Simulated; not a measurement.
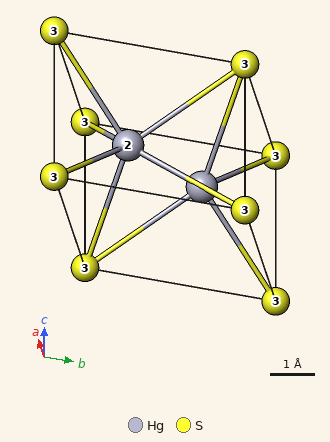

The structure (ball-and-stick view of the cell of the calculation, seen at an oblique angle; atoms are numbered from 1 in the order of the input). Near neighbours in the crystal (not all of them lie inside the picture): Hg has 3 Hg at 2.71 Å and 6 S at 3.29 Å; S has 12 Hg at 3.29 Å.

Run report: Hg2S, single-point calculation

The run: single-point calculation of Hg2S (P6/mmm, 3 atoms in the cell). Method and program: DFT, r2SCAN, plane waves, PAW, Ueff = 30 eV on Hg f.

The structure was built on a prototype by a generator; it need not be a known phase.

### Input file
```yaml
crystal:
  lattice:
    - [4.6950501164, 0.0, 0.0]
    - [-2.3475250582, 4.0660326728, 0.0]
    - [0.0, 0.0, 3.743047937]
  atoms:
    - { symbol: Hg, position: [0.3333333333, 0.6666666667, 0.5] }
    - { symbol: Hg, position: [0.6666666667, 0.3333333333, 0.5] }
    - { symbol: S, position: [0.0, 0.0, 0.0] }
basis:
  ecutwfc: 500
kpoints:
  mp_grid: { grid: [12, 12, 12] }
hamiltonian:
  xc: r2scan
  hubbard: { sites: [{ species: Hg, l: f, u_eff: 30.0 }] }
scf:
  occupations: { method: gaussian, width: 0.1 }
  max_iter: 80
output:
  forces: true
  eigenvalues: true
  stress: true
```

Machine: 1 thread of Arm Neoverse V1, 112 GiB of memory available, shared host.

Run as:
```bash
dft run input.yaml --threads 1 --pin off --max-ram 2560MiB --backend cpu --events-out ev --progress --plain --runs-dir out
```

### Log
```
Error: inconsistent input (hamiltonian.hubbard.sites[].l, hamiltonian.hubbard.sites[].shell): hamiltonian.hubbard: the Hg pseudopotential carries no l=3 pseudo-atomic shell — pick an l its table provides
```

### Outcome

- outcome: refused by the program
- space group (tolerance 0.01 Å): P6/mmm (191)

This input holds a deliberate fault: a U on a shell that isn't there (`hamiltonian.hubbard`). The program refused the input: “inconsistent input (hamiltonian.hubbard.sites[].l, hamiltonian.hubbard.sites[].shell): hamiltonian.hubbard: the Hg pseudopotential carries no l=3 pseudo-atomic shell — pick an l its table provides”

Time and hardware: the run behind this (3 atoms in its input) lasted 0.26 s of wall time on one thread of Arm Neoverse V1. The machine was shared, and the program was a development build.
